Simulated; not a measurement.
## Al(111) / 3.5 Å vacuum / Pd(111) under bias

How does Al(111) / 3.5 Å vacuum / Pd(111) conduct as the bias rises, and where does the voltage fall?

Method: plane-wave DFT, PBE, PAW files; density and current solved under bias between two reservoirs (Landauer), atoms on ideal sites; PAW set soft_1.

## (1) Set-up

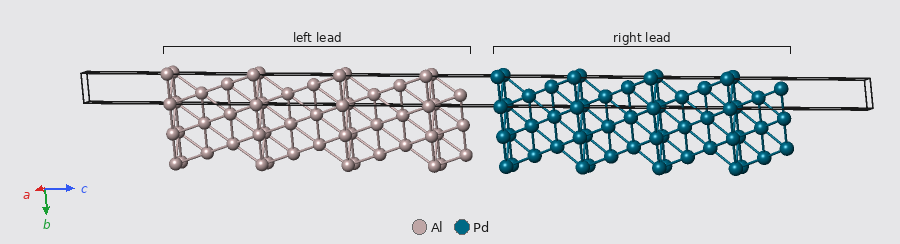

Start, viewed from the side, with the c axis across the page; aluminium light grey, palladium blue. 1×3×1 cells are drawn. Some periodic images of atoms are drawn too.

The cell holds 23 atoms: 11 Al and 12 Pd. Its edges and angles: a = 2.862 Å, b = 2.862 Å, c = 63.682 Å, α = 90.0°, β = 90.0°, γ = 120.0°. It derives from Al and Pd. Regions: left lead, 11 atoms (11 Al); right lead, 12 atoms (12 Pd). Vacuum lies along c.

## (2) Current against voltage

The density is solved on a 8×8 mesh with one point along the slab's normal, since vacuum closes the cell; the transmission takes a finer 18×18 mesh, because tunnelling weighs small parts of the zone. The current is taken at 300 K, and the energy step of 0.036 eV resolves that Fermi function; the density is filled with the wider smearing of 0.1 eV, which the coarser mesh needs. The outer part of each lead acts as a reservoir. Both signs of the bias are run because the two electrodes differ.

File input.yaml:

```yaml
crystal:
  lattice:
    - [2.862347037, 0.0, 0.0]
    - [-1.4311735185, 2.4788652485, 0.0]
    - [0.0, 0.0, 63.6817019572]
  atoms:
    - { symbol: Al, position: [0.0, 0.0, 0.1099216853] }
    - { symbol: Al, position: [0.3333333333, 0.6666666667, 0.1466213415] }
    - { symbol: Al, position: [0.6666666667, 0.3333333333, 0.1833209977] }
    - { symbol: Al, position: [0.0, 0.0, 0.2200206539] }
    - { symbol: Al, position: [0.3333333333, 0.6666666667, 0.2567203101] }
    - { symbol: Al, position: [0.6666666667, 0.3333333333, 0.2934199664] }
    - { symbol: Al, position: [0.0, 0.0, 0.3301196226] }
    - { symbol: Al, position: [0.3333333333, 0.6666666667, 0.3668192788] }
    - { symbol: Al, position: [0.6666666667, 0.3333333333, 0.403518935] }
    - { symbol: Al, position: [0.0, 0.0, 0.4402185912] }
    - { symbol: Al, position: [0.3333333333, 0.6666666667, 0.4769182474] }
    - { symbol: Pd, position: [0.0, 0.0, 0.5318790901] }
    - { symbol: Pd, position: [0.3333333333, 0.6666666667, 0.564442656] }
    - { symbol: Pd, position: [0.6666666667, 0.3333333333, 0.5970062218] }
    - { symbol: Pd, position: [0.0, 0.0, 0.6295697877] }
    - { symbol: Pd, position: [0.3333333333, 0.6666666667, 0.6621333536] }
    - { symbol: Pd, position: [0.6666666667, 0.3333333333, 0.6946969195] }
    - { symbol: Pd, position: [0.0, 0.0, 0.7272604853] }
    - { symbol: Pd, position: [0.3333333333, 0.6666666667, 0.7598240512] }
    - { symbol: Pd, position: [0.6666666667, 0.3333333333, 0.7923876171] }
    - { symbol: Pd, position: [0.0, 0.0, 0.824951183] }
    - { symbol: Pd, position: [0.3333333333, 0.6666666667, 0.8575147489] }
    - { symbol: Pd, position: [0.6666666667, 0.3333333333, 0.8900783147] }
kpoints:
  mp_grid: { grid: [8, 8, 1] }
hamiltonian:
  xc: pbe
  pseudopotentials: { kind: paw, paw: { folder: soft_1 } }
scf:
  occupations: { method: fermi_dirac, width: 0.1 }
  max_iter: 80
output:
  current_voltage:
    leads: [[4, 5], [16, 17]]
    bias: [0.8, -0.8, 1.6, -1.6]
    kmesh: [18, 18]
    de: 0.036
    electrode_ends: [10, 11]
  write_potential: true
  write_density: true
  volumetric_format: npy
  elf: true
```

The run is started by

```sh
$ dft run input.yaml --threads 4 --pin off --max-ram 15360MiB --backend cpu --events-out ev --progress --plain --runs-dir out
```

Numbers of over 12 decimals in the logs are rounded to 6 here.

Output:

```text
Engine: dft, aarch64-unknown-linux-gnu
Pseudopotentials: kind: paw
Pseudopotential: Al, paw, valence charge 3, recommended cutoff 420 eV (normal), soft_1/Al.paw
Pseudopotential: Pd, paw, valence charge 18, recommended cutoff 420 eV (normal), soft_1/Pd.paw
Functional definition: PBE
  parameter kappa = 0.804
  parameter beta = 0.066725
  exchange = pbe_x(kappa = kappa, mu = beta*pi^2/3)
  correlation = pbe_c(beta = beta)
Crystal: 23 atoms, lattice volume = 451.845 Å³
Basis set: ecut = 420 eV, 8865 PW (Γ)
Bands: 150, of which v1, the nominal top of the filled ones, is band 125 counted from 1 (124 counted from 0)
Symmetry: 6 space group operations
Space group: P3m1 (ITA 156), of the structure as read, at distance tolerance 7.7e-5 Å
k-points: 10 of 64 (time reversal used)
Non-local potential: Al, projectors of the file, l = 0: 2, l = 1: 2, l = 2: 1
Non-local potential: Pd, projectors of the file, l = 0: 2, l = 1: 2, l = 2: 2, l = 3: 1
PAW form: soft (Blöchl's): semilocal exchange-correlation on the pseudo side does not see the compensation charge
PAW one-centre angular grid: Al, 110 points (default); XC on 64 Gauss nodes
PAW one-centre angular grid: Pd, 590 points (default); XC on 64 Gauss nodes
Initial density: superposition of atomic densities (neutral atoms: chi_scale 0, normalization atom)
Initial wavefunctions: pseudopotential atomic-orbital guess
Functional: x = pbe(κ = 0.804, μ = 0.219515), c = pbe(β = 0.066725)
SCF iter   1: F=—  HF=-89634.132685 eV  |F-HF|=—  |Δ(HF+E_count)|=         —  Δρ=2.18e-1  dr2=2.87e4  ethr=3.10e-3  ⟨swp⟩=9.4  Hψ=7183  notcnv=0  defer=6
preconditioner: auto → LDOS  [metal: Δε(μ)=0.019 eV  Ē_g=4.912 eV  σ=0.100 eV  W_gap=0.05  n_scr=50 (ndim 8)  ℏωp=21.6 eV  f_vac=0.169  D(μ)=24.22/eV (n_scr^D=284)  β→1.0]
SCF iter   2: F=—  HF=-89604.749985 eV  |F-HF|=—  |Δ(HF+E_count)|=    2.94e1  Δρ=1.36e-1  dr2=9.48e1  ethr=3.10e-3  ⟨swp⟩=3.9  Hψ=4229  notcnv=0  defer=10
SCF iter   3: F=—  HF=-89586.491800 eV  |F-HF|=—  |Δ(HF+E_count)|=    1.83e1  Δρ=2.85e-2  dr2=1.21e2  ethr=3.10e-3  ⟨swp⟩=3.1  Hψ=3977  notcnv=0  defer=74
SCF iter   4: F=—  HF=-89585.208540 eV  |F-HF|=—  |Δ(HF+E_count)|=    1.28e0  Δρ=8.19e-3  dr2=3.31e0  ethr=3.10e-3  ⟨swp⟩=2.4  Hψ=2602  notcnv=0  defer=54
SCF iter   5: F=—  HF=-89585.227427 eV  |F-HF|=—  |Δ(HF+E_count)|=   1.89e-2  Δρ=2.75e-3  dr2=4.74e-1  ethr=1.33e-3  ⟨swp⟩=1.8  Hψ=1500  notcnv=0  defer=56
SCF iter   6: F=—  HF=-89585.218132 eV  |F-HF|=—  |Δ(HF+E_count)|=   9.30e-3  Δρ=1.31e-3  dr2=5.19e-2  ethr=1.90e-4  ⟨swp⟩=2.0  Hψ=1976  notcnv=0  defer=57
SCF iter   7: F=—  HF=-89585.216132 eV  |F-HF|=—  |Δ(HF+E_count)|=   2.00e-3  Δρ=6.91e-4  dr2=8.06e-3  ethr=2.08e-5  ⟨swp⟩=1.6  Hψ=1773  notcnv=0  defer=57
SCF iter   8: F=—  HF=-89585.215938 eV  |F-HF|=—  |Δ(HF+E_count)|=   1.95e-4  Δρ=2.45e-4  dr2=1.68e-3  ethr=3.24e-6  ⟨swp⟩=1.6  Hψ=1626  notcnv=0  defer=57
SCF iter   9: F=—  HF=-89585.215933 eV  |F-HF|=—  |Δ(HF+E_count)|=   4.59e-6  Δρ=8.29e-5  dr2=1.17e-4  ethr=6.75e-7  ⟨swp⟩=1.4  Hψ=1607  notcnv=0  defer=57
SCF iter  10: F=—  HF=-89585.215924 eV  |F-HF|=—  |Δ(HF+E_count)|=   8.76e-6  Δρ=3.04e-5  dr2=2.86e-5  ethr=4.70e-8  ⟨swp⟩=2.0  Hψ=1977  notcnv=0  defer=57
SCF iter  11: F=—  HF=-89585.216319 eV  |F-HF|=—  |Δ(HF+E_count)|=   3.94e-4  Δρ=1.69e-5  dr2=5.06e-6  ethr=1.15e-8  ⟨swp⟩=2.0  Hψ=1984  notcnv=0  defer=59
SCF iter  12: F=—  HF=-89585.216318 eV  |F-HF|=—  |Δ(HF+E_count)|=   3.51e-7  Δρ=8.53e-6  dr2=1.11e-6  ethr=2.03e-9  ⟨swp⟩=2.0  Hψ=2014  notcnv=0  defer=59
SCF iter  13: F=—  HF=-89585.216318 eV  |F-HF|=—  |Δ(HF+E_count)|=   2.41e-8  Δρ=4.99e-6  dr2=3.80e-7  ethr=4.47e-10  ⟨swp⟩=1.6  Hψ=1613  notcnv=0  defer=59
SCF iter  14: F=-89585.216318 eV  HF=-89585.216318 eV  |F-HF|=1.99e-8  |Δ(HF+E_count)|=   1.23e-8  Δρ=1.16e-6  dr2=1.95e-8  ethr=4.02e-11  ⟨swp⟩=15.0  Hψ=5667  notcnv=0
SCF 1 converged in 14 iterations: F = -89585.216318 eV  dr2 = 1.95e-8
[...]
bias +0 V, iteration  1: dr2 2.75e-1 eV, mean Fermi level 9.9468 eV
bias +0 V, iteration  2: dr2 1.60e-2 eV, mean Fermi level 9.9461 eV
bias +0 V, iteration  3: dr2 3.42e-3 eV, mean Fermi level 9.9487 eV
bias +0 V, iteration  4: dr2 7.25e-4 eV, mean Fermi level 9.9476 eV
bias +0 V, iteration  5: dr2 3.20e-4 eV, mean Fermi level 9.9479 eV
bias +0 V, iteration  6: dr2 5.77e-5 eV, mean Fermi level 9.9479 eV
bias +0 V, iteration  7: dr2 3.13e-6 eV, mean Fermi level 9.9478 eV
bias +0 V, iteration  8: dr2 1.04e-6 eV, mean Fermi level 9.9478 eV
bias +0 V, iteration  9: dr2 1.95e-7 eV, mean Fermi level 9.9478 eV
bias +0 V, iteration 10: dr2 3.32e-8 eV, mean Fermi level 9.9478 eV
bias +0.8 V, iteration  1: dr2 6.35e2 eV, mean Fermi level 10.2019 eV
bias +0.8 V, iteration  2: dr2 1.00e2 eV, mean Fermi level 10.0588 eV
bias +0.8 V, iteration  3: dr2 2.32e0 eV, mean Fermi level 9.9700 eV
bias +0.8 V, iteration  4: dr2 6.21e-2 eV, mean Fermi level 9.9546 eV
[...]
bias -1.6 V, iteration 10: dr2 1.85e-5 eV, mean Fermi level 9.9615 eV
bias -1.6 V, iteration 11: dr2 4.20e-6 eV, mean Fermi level 9.9615 eV
bias -1.6 V, iteration 12: dr2 9.13e-7 eV, mean Fermi level 9.9615 eV
bias -1.6 V, iteration 13: dr2 1.09e-7 eV, mean Fermi level 9.9615 eV
bias -1.6 V, iteration 14: dr2 4.17e-8 eV, mean Fermi level 9.9615 eV
transmission: 112 of 1110 steps passed
transmission: 224 of 1110 steps passed
[...]
transmission: 1110 of 1110 steps passed
WARN: The output density's exchange-correlation potential varies sharply where the density is thin. Do not read a vacuum level from v_tot or v_xc, or from such a field of the output density. On a cell that repeats whose density bears no net charge and no dipole along the vacuum's axis use v_es (v_loc + v_h of the components); under efield.dipole_correction with no amplitude use v_es + v_field, which holds any externa [...]
SCF converged after 14 iterations
Free energy (F): -89585.216318 eV
Harris-Foulkes:  -89585.216318 eV  (|F-HF|=1.99e-8)
Internal energy: -89584.352686 eV  (E = F + TS)
E sigma→0 (E₀):  -89584.784502 eV
Entropy (-TS):   -0.863632 eV (-37.549 meV/atom)
Fermi energy:    9.939846 eV
--- Per-component energies (eV) ---
  E_band       = -3577.901067
  E_kinetic    = 5632.123601
  E_local      = -1842996.437853  (includes V_loc(G=0)·N_el)
  E_nonlocal   = 4559.522831
  E_hartree    = 918403.681523
  E_xc         = -2074.867911
  E_vxc        = -2420.423060  (∫ρ·V_xc dr)
  E_paw        = -50894.876299  (= ΣΔE_a)
  E_vpaw       = -5159.998588  (= ΣTr[D̂ρ^β])
  E_aug_tail   = 0.002770  (compensation charges beyond the density's cutoff)
  E_ewald      = 877786.498654
  E_smearing   = -0.863632  (= −TS)
  E_closure    = -0.000000  (closes the sum)
  Σ components = -89585.216318   (vs F -89585.216318, Δ=0.00e0)
--- Band table (eV; the first three rows and the last of 10) ---
  k-point 0: bands = [... 121 lower, 9.1280, 9.2097, 9.4725, 9.4725, 9.6626, 9.7737, 9.7737, 9.9912, ... 21 higher]
  k-point 1: bands = [... 121 lower, 9.0444, 9.1896, 9.2171, 9.5092, 9.5150, 9.8116, 9.9150, 10.0293, ... 21 higher]
  k-point 2: bands = [... 121 lower, 9.3373, 9.5994, 9.6763, 9.8906, 9.9849, 10.1147, 10.2563, 10.5645, ... 21 higher]
  k-point 9: bands = [... 121 lower, 9.6427, 9.6625, 9.7251, 9.7295, 9.7530, 9.7925, 9.8358, 9.9040, ... 21 higher]
--- Current–voltage curve ---
  leads      : [4, 5] from 7.00 to 30.37 and [16, 17] from 33.87 to 56.68 Å, reservoirs outside 21.87 and 42.17
  electrodes : end at 30.37 and 33.87 Å
  density    : 191 bands, filled at a thermal energy of 1.000e-1 eV; current at 300 K
  bias (V)   current (A)   every other point   every other energy   edges, levels   drop (V)   electrons moved   misfit (meV)   iterations
        +0      0.0000e0            0.0000e0             0.0000e0        0.0000e0     +0.000            0.00e0           51.5   10
      +0.8     2.5261e-5           2.5490e-5            2.5257e-5      4.2799e-10     +0.657           1.47e-2           56.7   10
      -0.8    -3.3643e-5          -3.3578e-5           -3.3626e-5       4.2162e-8     -0.548          -9.39e-3           43.2   11
      +1.6     5.1915e-5           5.2009e-5            5.1916e-5      7.2699e-10     +1.349           3.07e-2           58.6   12
      -1.6    -6.2555e-5          -6.2618e-5           -6.2505e-5       3.6562e-6     -1.116          -1.48e-2           38.9   14
  At 0 V the conductance is 3.5599e-5 S, 5.0172e14 S/m².
```

Wall time 12 min (4 threads of Arm Neoverse V1, shared host); peak memory 2.4 GiB; 43 min of CPU time.

In the SCF lines HF is the Harris–Foulkes energy and dr2 the Hartree energy of the density residual, in eV; the loop may stop once dr2 is under the threshold and the program's other checks hold. Hψ counts applications of the Hamiltonian.

Numbers from this step:

- free energy: -89585.2163 eV
- energy at zero smearing: -89584.7845 eV
- Fermi energy: 9.940 eV
- conductance at 0 V: 5.02e14 S/m²
- conductance at 0 V per cell: 0.4595 G₀
- current at 0.8 V: 2.53e-5 A
- voltage drop at 0.8 V: 0.6575 V
- current at -0.8 V: -3.36e-5 A
- voltage drop at -0.8 V: -0.5479 V
- current at 1.6 V: 5.19e-5 A
- voltage drop at 1.6 V: 1.349 V
- current at -1.6 V: -6.26e-5 A
- voltage drop at -1.6 V: -1.116 V
- cell area: 7.095 Å²
- I/V at the lowest positive bias, per cell: 0.4075 G₀

Cell area 7.095 Å². Table of current through one cell, I by bias:

```csv
bias (V),"current through one cell, I (μA)"
-1.60,-62.6
-0.80,-33.6
0.00,0
0.80,25.3
1.60,51.9
```

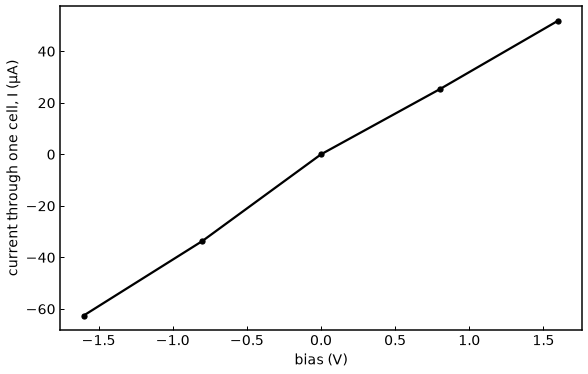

Current through one cell, I against bias.

Curves for up to five of the biases; the window between the two Fermi levels is ±V/2. Transmission per spin, zone mean against energy, zero at the mean Fermi level; read off at these points:

```csv
energy (eV),0 V,0.8 V,-0.8 V,1.6 V,-1.6 V
-1.00,-,-,-,0.501,0.453
-0.75,-,-,-,0.422,0.477
-0.50,-,0.539,0.548,0.342,0.484
-0.25,0.579,0.421,0.537,0.389,0.569
0.00,0.451,0.392,0.565,0.415,0.550
0.25,0.379,0.396,0.488,0.428,0.521
0.50,-,0.425,0.415,0.453,0.462
0.75,-,-,-,0.482,0.418
1.00,-,-,-,0.508,0.440
```

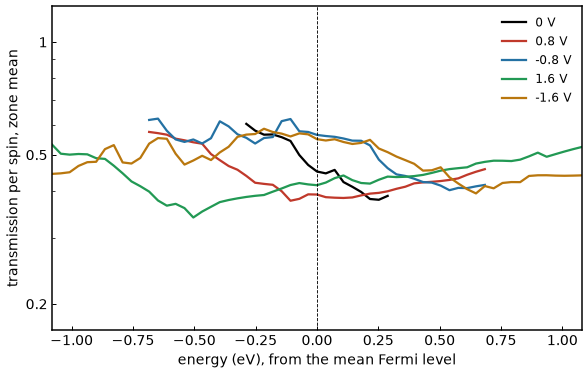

Transmission per spin, zone mean against energy.

The open channels of the leads at 0 V, zone mean by energy, zero at the Fermi level:

```csv
energy (eV),channels left,channels right
-0.288,1.24,2.40
-0.252,1.28,2.26
-0.216,1.28,2.22
-0.180,1.32,2.22
-0.144,1.35,2.31
-0.108,1.32,2.26
-0.072,1.32,2.02
-0.036,1.30,1.91
0.000,1.34,1.70
0.036,1.37,1.70
0.072,1.37,1.58
0.108,1.37,1.47
0.144,1.37,1.43
0.180,1.30,1.39
0.216,1.37,1.19
0.252,1.37,1.01
0.288,1.43,0.883
```

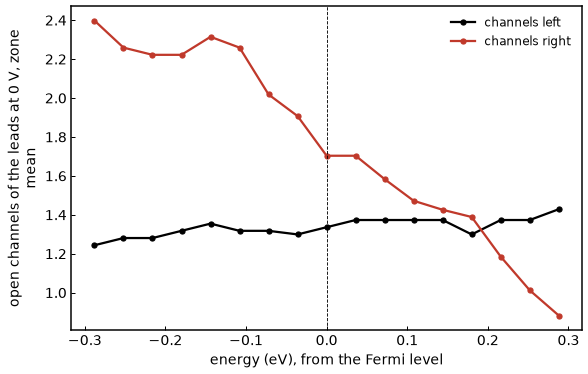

Open channels of the leads at 0 V, zone mean against energy.

The Hartree potential energy less that at 0 V, planar mean (0.8 V) oscillates, so the rows of the table below give means over windows of 10 Å about each position, cut where the curve ends. Its maxima inside the range that stand out by 2 % of the span (Å: eV): 7.2: 0.409, 30.6: 0.340, 34.9: -0.299, 36.9: -0.327, 39.2: -0.329, 41.1: -0.328, 43.1: -0.330, 45.2: -0.339, 47.4: -0.353, 49.3: -0.364. Its minima: 27.8: 0.301, 33.8: -0.331, 36.1: -0.354, 38.0: -0.358, 40.2: -0.359, 42.1: -0.360, 44.2: -0.363, 46.4: -0.376, 48.5: -0.383, 57.3: -0.393.

The Hartree potential energy less that at 0 V, planar mean by z; means over each step:

```csv
z (Å),0.8 V (eV),-0.8 V (eV),1.6 V (eV),-1.6 V (eV)
0,0.188,-0.220,0.373,-0.396
10,0.393,-0.400,0.774,-0.774
20,0.330,-0.284,0.671,-0.568
30,0.131,-0.0960,0.275,-0.261
40,-0.343,0.301,-0.696,0.556
50,-0.375,0.366,-0.751,0.767
60,-0.270,0.261,-0.538,0.560
```

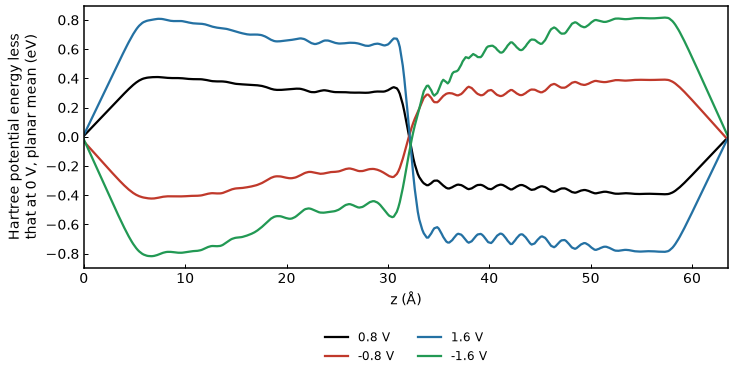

Hartree potential energy less that at 0 V, planar mean, plotted against z.

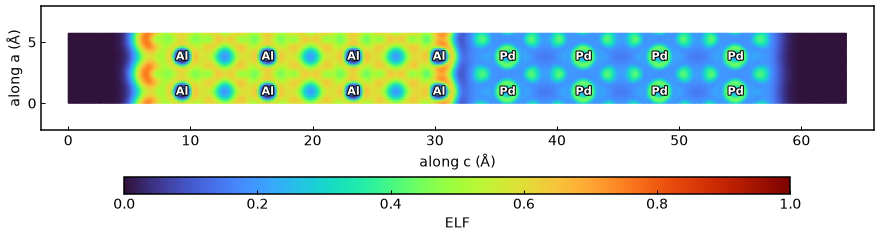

ELF in the ca plane at fractional y = 0.667, with atoms of Al and Pd within 0.2 Å of it. It is the smooth field of the valence electrons, not physical close to the nuclei.

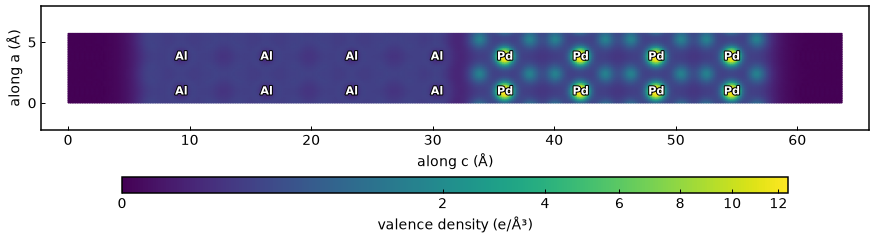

Valence density in the ca plane at fractional y = 0.667, with atoms of Al and Pd within 0.2 Å of it. It is the smooth field of the valence electrons, not physical close to the nuclei. The colour scale is stretched toward low values.

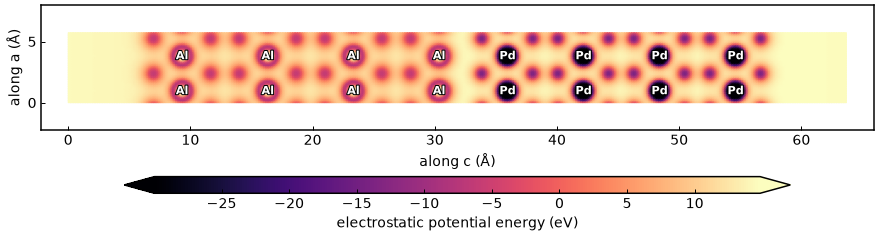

Electrostatic potential energy in the ca plane at fractional y = 0.667, with atoms of Al and Pd within 0.2 Å of it. With pseudopotentials it is smooth inside the atoms' cores, unlike the true potential.

The biased cycles converged, and the potential of a lead differs from one period to the next by at most 59 meV, more than the few hundredths of an eV wanted.

By hand: at 1.6 V the transmission averages 0.419 per spin between −V/2 and V/2, so I ≈ G0 T V = 7.748×10⁻⁵ S × 0.419 × 1.6 V = 5.2e-5 A, against 5.2e-5 A from the program's sum.

## (3) Slope of the curve

This step: plane-wave DFT, PBE, PAW files; density and current solved under bias between two reservoirs (Landauer), differences of the sweep; PAW set soft_1.

The dI/dV by differences by bias:

```csv
bias (V),dI/dV by differences (G0 a cell)
-1.200,0.466
-0.400,0.543
0.400,0.408
1.200,0.430
```

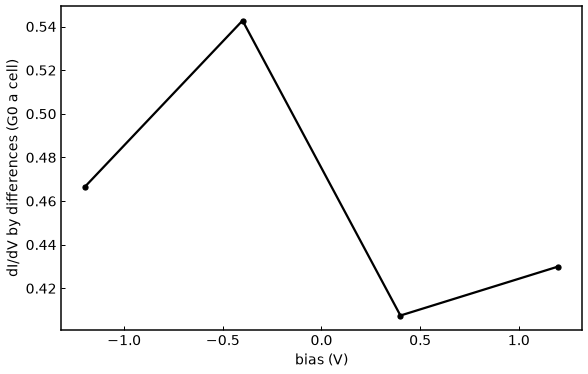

dI/dV by differences, plotted against bias.

Rectification, by row:

```csv
|V| (V),I(+V) / |I(-V)|
0.8,0.7509
1.6,0.8299
```

## (4) Results

| Property | Result |
| --- | --- |
| conductance at 0 V | 5.0e14 S/m² |
| current density at -1.6 V | -8.82e14 A/m² |
| current density at -0.8 V | -4.74e14 A/m² |
| current density at 0.8 V | 3.56e14 A/m² |
| current density at 1.6 V | 7.32e14 A/m² |
| voltage drop at 1.6 V | 1.35 V |

**Reading.** The junction passes 7.3e14 A/m² at 1.6 V and has a conductance of 5.0e14 S/m² at 0 V. With 0.46 G0 per surface cell the junction passes 34 % of the leads' 1.3 channels, far from deep tunnelling. 84.3 % of the bias falls between the cuts in the two leads at 1.6 V, the rest at the reservoirs. From 0.8 to 1.6 V in size, I/V changes by a factor of 1.0 on the positive branch (near linear) and 0.93 on the negative one (near linear). At ±1.6 V the current is 1.2 times larger when the upper lead has the higher Fermi level, and the half mesh gives the same sense (1.2). The leads' potential fails to repeat by up to 59 meV, more than the few hundredths of an eV wanted. On every other k-point the current differs by up to 0.91 % (at 0.8 V), a sign, though no proof, that the mesh serves. Pd(111) is stretched by 4.1 % in plane to fit Al(111), at its own atomic volume.

[Logs are printed without paths, hosts, clocks, repeated set-up lines and the standing remarks that a program may print on its own settings, such as how far it seeks lower states.]

[Hosts, paths, dates, database ids (printed as entryN), source tags and the programs' standing remarks are cut or masked in the printed files.]
